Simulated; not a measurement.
## Vibrations at H_i in MgS (F-43m)

Which modes are local to H_i in MgS (F-43m), and how do they shift with mass?

Program: an electronic-structure code. Level of theory: plane-wave PAW DFT, PBEsol; finite-displacement force constants among the atoms nearest to a defect, the others at rest. Results are calculated unless marked as measured.

**1. Starting point**

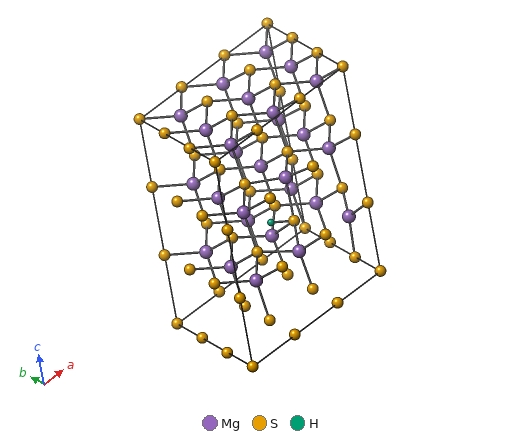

The starting structure, seen slightly off an axis (magnesium purple, sulfur orange, hydrogen teal). Bonds to atoms that aren't drawn are left out. Some periodic images of atoms are drawn too.

The cell holds 55 atoms: 27 Mg, 27 S and 1 H. Its edges and angles: a = 11.989 Å, b = 11.989 Å, c = 11.989 Å, α = 60.0°, β = 60.0°, γ = 60.0°. It derives from MgS (space group F-43m). Nearest the centre at fractional (0.250, 0.250, 0.917): H55 at 2.27 Å, Mg7 at 2.46 Å, Mg25 at 2.50 Å, Mg19 at 2.51 Å, Mg29 at 2.52 Å, S24 at 2.60 Å, S2 at 2.81 Å, S12 at 2.81 Å. The cell carries charge +1.

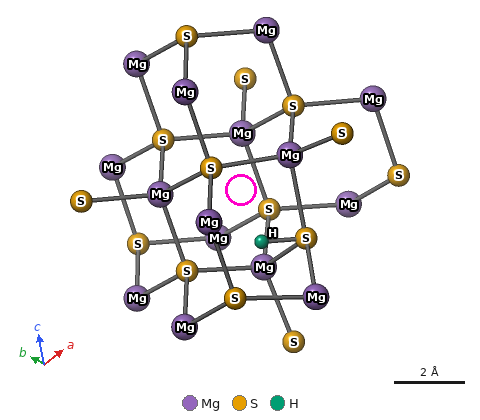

The atoms within 5 Å of the centre. A ring marks the centre wherever it is empty.

The cell's shortest repeat is 12.0 Å.

**2. Vibrational modes, charge +1**

Displacing only the atoms next to the defect is far cheaper than the whole cell and serves for modes that stay there; each atom costs up to six self-consistent solves.

The 5 atoms nearest to the defect's light atom are displaced in turn, the others stay at rest.

Contents of phon.qp1/input.yaml:

```yaml
crystal:
  lattice:
    - [0.0, 8.4772986, 8.4772986]
    - [8.4772986, 0.0, 8.4772986]
    - [8.4772986, 8.4772986, 0.0]
  atoms:
    - { symbol: Mg, position: [-0.00110375299, -9.753358e-05, 0.00357473634] }
    - { symbol: S, position: [0.08245142102, 0.08631536522, 0.08449752164] }
    - { symbol: Mg, position: [0.00045542498, 0.00281646684, 0.33347732977] }
    - { symbol: S, position: [0.08123109158, 0.08552815659, 0.41958685041] }
    - { symbol: Mg, position: [0.0004637117, 0.00281651912, 0.66918770652] }
    - { symbol: S, position: [0.08242362382, 0.08631981387, 0.75269293868] }
    - { symbol: Mg, position: [-0.00110248322, 0.33720233488, 0.00357000592] }
    - { symbol: S, position: [0.08368558594, 0.41896112019, 0.0853438793] }
    - { symbol: Mg, position: [8.898904e-05, 0.33604884534, 0.33491371012] }
    - { symbol: S, position: [0.083691159, 0.41895616783, 0.41796770058] }
    - { symbol: Mg, position: [-0.00112375101, 0.33720348974, 0.66629143551] }
    - { symbol: S, position: [0.08241488731, 0.41813598047, 0.75269803813] }
    - { symbol: Mg, position: [9.185464e-05, 0.66853194409, 0.00241848013] }
    - { symbol: S, position: [0.08368360832, 0.75158236925, 0.08534292242] }
    - { symbol: Mg, position: [9.219935e-05, 0.66852392613, 0.33491368039] }
    - { symbol: S, position: [0.08122454331, 0.75322786286, 0.41959398243] }
    - { symbol: Mg, position: [0.00045843468, 0.66709872579, 0.66919075121] }
    - { symbol: S, position: [0.08121748517, 0.75322480172, 0.75190127558] }
    - { symbol: Mg, position: [0.32952006461, -0.0057593645, 0.02156885736] }
    - { symbol: S, position: [0.41772164717, 0.08626629148, 0.08624479613] }
    - { symbol: Mg, position: [0.33161902394, 0.00218742421, 0.33608330128] }
    - { symbol: S, position: [0.41771275626, 0.08627782565, 0.41572777699] }
    - { symbol: Mg, position: [0.32948653344, -0.00573551119, 0.66063655483] }
    - { symbol: S, position: [0.38072453133, 0.09749621544, 0.76386557111] }
    - { symbol: Mg, position: [0.33258560211, 0.33653242519, 0.00289792618] }
    - { symbol: S, position: [0.41724682933, 0.41865736305, 0.08501527568] }
    - { symbol: Mg, position: [0.33258696027, 0.3365333573, 0.33392632899] }
    - { symbol: S, position: [0.41771125184, 0.41985456857, 0.41573522986] }
    - { symbol: Mg, position: [0.32946640771, 0.35518410715, 0.66064460209] }
    - { symbol: S, position: [0.41770558473, 0.41986693338, 0.7526413829] }
    - { symbol: Mg, position: [0.33258352452, 0.66756164569, 0.00290007911] }
    - { symbol: S, position: [0.41772385152, 0.74933878807, 0.08624780798] }
    - { symbol: Mg, position: [0.33160768781, 0.6696848909, 0.33608748124] }
    - { symbol: S, position: [0.41533162561, 0.75262570981, 0.41898565576] }
    - { symbol: Mg, position: [0.33160654094, 0.66970516164, 0.66855410901] }
    - { symbol: S, position: [0.41770810436, 0.74934839962, 0.75264517898] }
    - { symbol: Mg, position: [0.66711047562, 4.273425e-05, 0.00536231276] }
    - { symbol: S, position: [0.75035376974, 0.08592933001, 0.08485057958] }
    - { symbol: Mg, position: [0.66709368028, 3.075518e-05, 0.33346872446] }
    - { symbol: S, position: [0.74856086642, 0.08772781541, 0.41555453955] }
    - { symbol: Mg, position: [0.71194300077, -0.01292538601, 0.65346994092] }
    - { symbol: S, position: [0.74856711968, 0.08772236903, 0.75411037869] }
    - { symbol: Mg, position: [0.66645426229, 0.33557966505, 0.00195932772] }
    - { symbol: S, position: [0.75035358132, 0.41843737014, 0.08485370503] }
    - { symbol: Mg, position: [0.66708984754, 0.33897619116, 0.33347143505] }
    - { symbol: S, position: [0.75034348907, 0.41943909983, 0.41808503873] }
    - { symbol: Mg, position: [0.66709139646, 0.33897833582, 0.66641871558] }
    - { symbol: S, position: [0.75032669262, 0.41846278681, 0.7523141547] }
    - { symbol: Mg, position: [0.66711027713, 0.6670577175, 0.00536339573] }
    - { symbol: S, position: [0.75034203354, 0.75170918224, 0.08581409695] }
    - { symbol: Mg, position: [0.66564678795, 0.66918265845, 0.33556345324] }
    - { symbol: S, position: [0.75034791416, 0.75170303619, 0.41808317904] }
    - { symbol: Mg, position: [0.66709298313, 0.6670804124, 0.66641442977] }
    - { symbol: S, position: [0.74856334805, 0.74916681617, 0.75411348087] }
    - { symbol: H, position: [0.24076270944, 0.14403501612, 0.81070542598] }
  host:
    repeats: [3, 3, 3]
    atoms:
      - { symbol: Mg, position: [0.0, 0.0, 0.0] }
      - { symbol: S, position: [0.25, 0.25, 0.25] }
total_charge: 1
basis:
  ecutwfc: 340
  xc_grid: 2
hamiltonian:
  xc: pbesol
kpoints:
  mp_grid: { grid: [1, 1, 1] }
scf:
  occupations: { method: fermi_dirac, width: 0.01 }
  max_iter: 100
output: {}
checkpoint:
  read: "../qp1.relax_smeared.run"
  write: "../phon.qp1.run"
  compress: false
  write_wavefunctions: false
  write_every: 100000
phonons:
  supercell: [1, 1, 1]
  displaced_sites: [18, 22, 23, 28, 54]
```

Started as:

```console
dft run input.yaml --threads 4 --pin off --max-ram 7536MiB --backend cpu --events-out ev --progress --plain --runs-dir out
```

Numbers of over 12 decimals in the logs are rounded to 6 here.

Output:

```text
[... repeated set-up lines and file paths are left out, and long positions are rounded to six places ...]
Warning: basis.ecutwfc = 340 eV is below the records' recommended 420 eV, and the density's cutoff is lower with it unless basis.ecutrho_ratio is high enough to keep the records' density cutoff: compare with a run at a higher cutoff
Engine: dft, x86_64-unknown-linux-gnu
Pseudopotentials: kind: paw
Pseudopotential: Mg, paw, valence charge 10, recommended cutoff 420 eV (normal), Mg.paw
Pseudopotential: S, paw, valence charge 6, recommended cutoff 420 eV (normal), S.paw
Pseudopotential: H, paw, valence charge 1, recommended cutoff 420 eV (normal), H.paw
Functional definition: PBEsol
  exchange = pbesol_x
  correlation = pbesol_c
Crystal: 55 atoms, lattice volume = 1218.435 Å³
Basis set: ecut = 340 eV, 17261 PW (Γ), exchange–correlation on 150×150×150 points (8 copies of the dense FFT grid, shifted against one another)
Bands: 271, of which v1, the nominal top of the filled ones, is band 216 counted from 1 (215 counted from 0)
Symmetry: 1 space group operations
k-points: 1
Non-local potential: Mg, projectors of the file, l = 0: 3, l = 1: 2, l = 2: 1
Non-local potential: S, projectors of the file, l = 0: 2, l = 1: 2, l = 2: 2
Non-local potential: H, projectors of the file, l = 0: 2, l = 1: 1
PAW form: soft (Blöchl's): semilocal exchange-correlation on the pseudo side does not see the compensation charge
PAW frozen core: Mg, regenerated for the run's functional, and the local potential with it (the file was generated under x = pbe(κ = 0.804, μ = 0.219515), c = pbe(β = 0.066725))
PAW frozen core: S, regenerated for the run's functional, and the local potential with it (the file was generated under x = pbe(κ = 0.804, μ = 0.219515), c = pbe(β = 0.066725))
PAW one-centre angular grid: Mg, 110 points (default); XC on 64 Gauss nodes
PAW one-centre angular grid: S, 110 points (default); XC on 64 Gauss nodes
PAW one-centre angular grid: H, 110 points (default); XC on 64 Gauss nodes
Initial density: read from a saved state, or passed on in memory by an earlier SCF of this step, an earlier step, the calling program or the single point that the run made first
Initial wavefunctions: those read from a saved state, or passed on in memory by an earlier step or the calling program
Functional: x = pbesol(κ = 0.804, μ = 0.123457), c = pbesol(β = 0.046)
iter 1 solved again at ethr=1.94e-12 eV; its pass at ethr=3.10e-3 eV (dr2=8.37e-9 eV) is discarded
SCF iter   1: F=—  HF=-75610.332761 eV  |F-HF|=—  |Δ(HF+E_count)|=         —  Δρ=6.07e-7  dr2=8.38e-9  ethr=1.94e-12  ⟨swp⟩=3.0  Hψ=755  notcnv=0
preconditioner: auto → Resta (q_TF=auto, 2.295 Å⁻¹)  ε∞=3.6  [insulator: Δε(μ)=3.206 eV  Ē_g=9.719 eV  σ=0.010 eV  W_gap=1.00  n_scr=258 (ndim 8)  ℏωp=15.6 eV  f_vac=0.023  D(μ)=0.00/eV (n_scr^D=0)  ε∞_Penn≈3.6]
SCF iter   2: F=—  HF=-75610.332761 eV  |F-HF|=—  |Δ(HF+E_count)|=   1.18e-9  Δρ=3.34e-7  dr2=2.83e-9  ethr=1.94e-12  ⟨swp⟩=2.0  Hψ=363  notcnv=0
SCF iter   3: F=—  HF=-75610.332761 eV  |F-HF|=—  |Δ(HF+E_count)|=   1.75e-9  Δρ=1.13e-7  dr2=3.91e-10  ethr=1.00e-12  ⟨swp⟩=2.0  Hψ=339  notcnv=0
SCF iter   4: F=-75610.332761 eV  HF=-75610.332761 eV  |F-HF|=2.91e-11  |Δ(HF+E_count)|=  2.91e-10  Δρ=2.06e-8  dr2=5.47e-12  ethr=1.00e-12  ⟨swp⟩=3.0  Hψ=986  notcnv=0
SCF 1 converged in 4 iterations: F = -75610.332761 eV  dr2 = 5.47e-12
[...]
SCF 2 converged in 7 iterations: F = -75610.332731 eV  dr2 = 2.56e-12
[...]
SCF 3 converged in 9 iterations: F = -75610.332743 eV  dr2 = 6.78e-13
[...]
SCF 4 converged in 7 iterations: F = -75610.332742 eV  dr2 = 2.66e-12
[...]
SCF 5 converged in 8 iterations: F = -75610.332733 eV  dr2 = 6.09e-12
[...]
SCF 6 converged in 7 iterations: F = -75610.332743 eV  dr2 = 2.65e-12
[...]
SCF 7 converged in 8 iterations: F = -75610.332731 eV  dr2 = 5.83e-12
[...]
SCF 8 converged in 7 iterations: F = -75610.332740 eV  dr2 = 3.72e-12
[...]
SCF 9 converged in 8 iterations: F = -75610.332739 eV  dr2 = 2.35e-12
[...]
SCF 10 converged in 7 iterations: F = -75610.332740 eV  dr2 = 3.47e-12
[...]
SCF 11 converged in 8 iterations: F = -75610.332738 eV  dr2 = 2.34e-12
[...]
SCF 12 converged in 7 iterations: F = -75610.332742 eV  dr2 = 3.10e-12
[...]
SCF 13 converged in 8 iterations: F = -75610.332733 eV  dr2 = 2.47e-12
[...]
SCF 14 converged in 7 iterations: F = -75610.332735 eV  dr2 = 3.11e-12
[...]
SCF 27 converged in 8 iterations: F = -75610.332724 eV  dr2 = 2.42e-12
[...]
SCF 28 converged in 7 iterations: F = -75610.332725 eV  dr2 = 4.49e-12
[...]
SCF 29 converged in 8 iterations: F = -75610.332730 eV  dr2 = 2.52e-12
[...]
SCF 30 converged in 7 iterations: F = -75610.332723 eV  dr2 = 4.51e-12
[...]
SCF 31 converged in 8 iterations: F = -75610.332731 eV  dr2 = 2.67e-12
SCF converged after 4 iterations
Free energy (F): -75610.332761 eV
Harris-Foulkes:  -75610.332761 eV  (|F-HF|=2.91e-11)
Internal energy: -75610.332761 eV  (E = F + TS)
E sigma→0 (E₀):  -75610.332761 eV
Fermi energy:    4.813189 eV
--- Per-component energies (eV) ---
  E_band       = -9936.504855
  E_kinetic    = 4984.147229
  E_local      = -50880.169329  (includes V_loc(G=0)·N_el)
  E_nonlocal   = 3357.719030
  E_hartree    = 18427.343941
  E_xc         = -3395.445483
  E_vxc        = -3397.047495  (∫ρ·V_xc dr)
  E_paw        = -23366.945815  (= ΣΔE_a)
  E_vpaw       = -855.840483  (= ΣTr[D̂ρ^β])
  E_aug_tail   = -0.001771  (compensation charges beyond the density's cutoff)
  E_ewald      = -24740.242475
  E_core_change = 3.261912  (= ΣΔE_core)
  E_smearing   = -0.000000  (= −TS)
  E_closure    = 0.000000  (closes the sum)
  E_deformation_potential = 10.557443  (in the stress; not in F)
  Σ components = -75610.332761   (vs F -75610.332761, Δ=0.00e0)
--- Forces (eV/Å), atoms counted from 1 ---
  atom   1  Mg     0.00040424    -0.00008632    -0.00159863
  atom   2  S      0.00023898     0.00029696    -0.00070020
  [... 4 atoms left out ...]
  atom   7  Mg     0.00208465     0.00019659    -0.00063763
  [... 4 atoms left out ...]
  atom  12  S      0.00073370    -0.00095696     0.00039561
  [... 6 atoms left out ...]
  atom  19  Mg     0.00036491     0.00160855    -0.00005691
  atom  20  S      0.00003918    -0.00082544     0.00077646
  [... 3 atoms left out ...]
  atom  24  S      0.00106346    -0.00106903    -0.00156758
  atom  25  Mg     0.00086109     0.00070900     0.00021268
  [... 3 atoms left out ...]
  atom  29  Mg     0.00007080     0.00039232     0.00172165
  atom  30  S     -0.00051660    -0.00012317    -0.00102554
  [... 24 atoms left out ...]
  atom  55  H     -0.00236029     0.00175955     0.00230749
  max |Σ_I F_I| component: 2.28e-6 eV/Å
--- Band table (eV) ---
  k-point 0: bands = ["-70.8992", "-70.4500", "-70.4498", "-70.4495", [... 263 left out ...] "10.9500", "10.9833", "10.9833", "10.9932"]
--- Phonons: 30 displaced members + reference (amplitude 0.0025 Å, Σ member SCF iterations 226) ---
  symmetry images taken by strict's conditions (phonons.symmetry_images: auto; settled by no image being taken that strict refuses)
  force constants formed among 5 of 55 sites (Mg 18, Mg 22, S 23, Mg 28, H 54); the other 50 at rest. The modes move the named sites alone.
  the frequencies, the zero-point energy and the sums are of the block with the acoustic sum rule laid on its rows. Row sums over every site: 4.4e-4 eV/Å² at the most
  transpose residual: 4.9e-5 eV/Å²
  largest component of a force at the reference: 2.4e-3 eV/Å on a named site, 2.1e-3 eV/Å on a site at rest
  frequencies among the named sites at Γ of the cell (cm⁻¹): 125.92 132.35 132.38 247.74 248.28 260.28 260.44 260.89 297.22 307.70 310.18 310.22 377.24 377.59 2459.68
  unstable modes among the named sites: 0
  frequencies as built, with no sum rule (cm⁻¹): 125.92 132.37 132.38 247.77 248.33 260.29 260.44 260.90 297.22 307.70 310.18 310.22 377.29 377.65 2459.67
  zero-point energy: 0.378655 eV/cell   skipped modes (ω ≤ 0): 0
  not written: the harmonic force-constant file, the file of eigenvectors (these modes' are written with the force constants), the density of states and the dispersion, which are of every site
```

It took 74 s on 4 threads of Intel Xeon 6975P-C (Granite Rapids), shared host; peak memory 1.2 GiB.

Frequencies (cm⁻¹): 126, 132, 132, 248, 248, 260, 260, 261, 297, 308, 310, 310, 377, 378, 2460.

The highest modes, neighbours within 0.3 cm⁻¹ together, with the atoms that hold the largest share of the mass-weighted motion:

| mode (cm⁻¹) | modes | mostly on | share |
| --- | --- | --- | --- |
| 2460 | 1 | H55 | 0.97 |
| 378 | 1 | H55 | 0.66 |
| 377 | 1 | H55 | 0.65 |
| 310 | 2 | 3 Mg atoms | 0.98 |
| 308 | 1 | 3 Mg atoms | 1.00 |
| 297 | 1 | 3 Mg atoms | 1.00 |
| 261 | 1 | 3 Mg atoms | 0.98 |
| 260 | 2 | 3 Mg atoms | 0.63 |
| 248 | 1 | 2 Mg atoms | 0.59 |
| 248 | 1 | 3 Mg atoms | 0.62 |

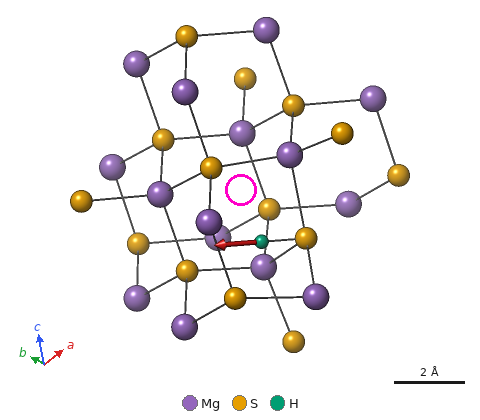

Displacements in the mode at 2460 cm⁻¹; arrows are exaggerated. A ring marks the centre wherever it is empty.

The same force constants with one atom's mass changed (harmonic; one of equivalent atoms and modes; a selection: the three modes with most weight on each atom were tried, and rows pass where the shift fits the atom's share). 0.113 u is the muon, whose zero-point motion makes the harmonic value poor.

| atom | mass (u) | new mass (u) | mode (cm⁻¹) | with the new mass (cm⁻¹) | old over new |
| --- | --- | --- | --- | --- | --- |
| H55 | 1.008 | 0.113 | 2460 | 7238 | 0.340 |
| H55 | 1.008 | 2.014 | 2460 | 1765 | 1.393 |
| H55 | 1.008 | 2.014 | 378 | 324 | 1.166 |
| H55 | 1.008 | 3.016 | 2460 | 1463 | 1.681 |
| Mg19 | 24.305 | 25.983 | 310 | 306 | 1.015 |
| Mg19 | 24.305 | 25.983 | 248 | 244 | 1.014 |
| S24 | 32.060 | 33.968 | 132 | 130 | 1.017 |
| S24 | 32.060 | 33.968 | 126 | 122 | 1.028 |

**3. Summary of results**

```json
{
 "atoms displaced": "5",
 "highest modes": "2460, 378, 377, 310 (2 modes) cm⁻¹",
 "highest mode lies on": "H55, share 0.97"
}
```

What this shows: The highest mode among the displaced atoms lies at 2460 cm⁻¹, with a share of 0.97 on H55. More than 3 % above the host's highest zone-centre mode (423 cm⁻¹, from a linear-response run of the host's unit cell, which may be at another functional or a lower cutoff, so it is good to some per cent) lie 2460 cm⁻¹ (H55). A mode above the host's spectrum can't spread into the crystal, and holding atoms can only lower the highest mode, so that one is local unless the host has higher modes off the zone centre. In the relaxed cell the nearest neighbours of H55 are S24 at 1.37 Å, Mg19 at 2.64 Å and Mg23 at 2.65 Å. Deuterium moves the 2460 cm⁻¹ mode to 1765 cm⁻¹, a ratio of 1.393 against √2 = 1.414 for a hydrogen on a fixed wall. These values are harmonic: anharmonicity lowers a free stretch of hydrogen by some per cent, and for hydrogen in a short hydrogen bond or a bridge it is much larger. Limits: harmonic modes at zero temperature, the far atoms held, one cell of 55 atoms sampled at the zone centre, and PBEsol's own bond lengths, which move frequencies by a few per cent.

[Logs are printed without paths, hosts, clocks, repeated set-up lines and the standing remarks that a program may print on its own settings, such as how far it seeks lower states.]

[Hosts, paths, dates, database ids (printed as entryN), source tags and the programs' standing remarks are cut or masked in the printed files.]

[For some hosts the program warned that the k-mesh of the response run may be too coarse for force constants and the static dielectric constant; such warnings are not shown here.]
